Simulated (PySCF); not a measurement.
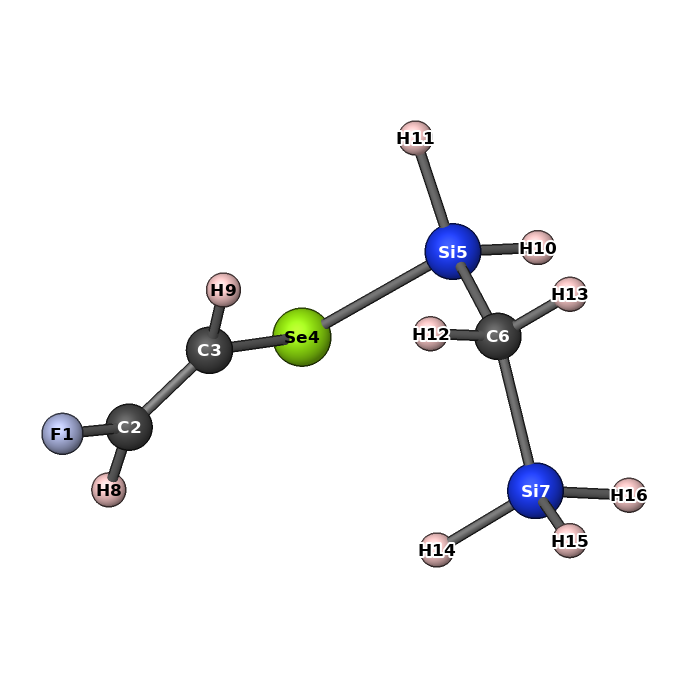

The questions are on ESP-fitted charges. The computed structure is the end point of a GFN2-xTB optimisation. No frequency run is at hand to confirm it as a minimum. Properties computed with PBE0/pcSseg-1, gas phase (PySCF 2.14.0).

List the ESP-fitted charges.

```tsv
atom	value (e)
F1	−0.20
C2	0.21
C3	−0.42
Se4	−0.16
Si5	0.36
C6	−0.48
Si7	0.47
H8	0.15
H9	0.26
H10	−0.03
H11	−0.09
H12	0.14
H13	0.15
H14	−0.12
H15	−0.12
H16	−0.12
```

The geometry is semi-empirical. Around Se, Si such bond lengths and angles can be off by a tenth of an ångström or more and by several degrees, and values that hang on the shape move with them.

The PBE0/pcSseg-1 NMR shielding run behind this (16 atoms in its input) took 35 s (wall time) on one thread of Intel Xeon 6975P-C, with a peak memory of 0.85 GiB. The host was shared with other jobs.
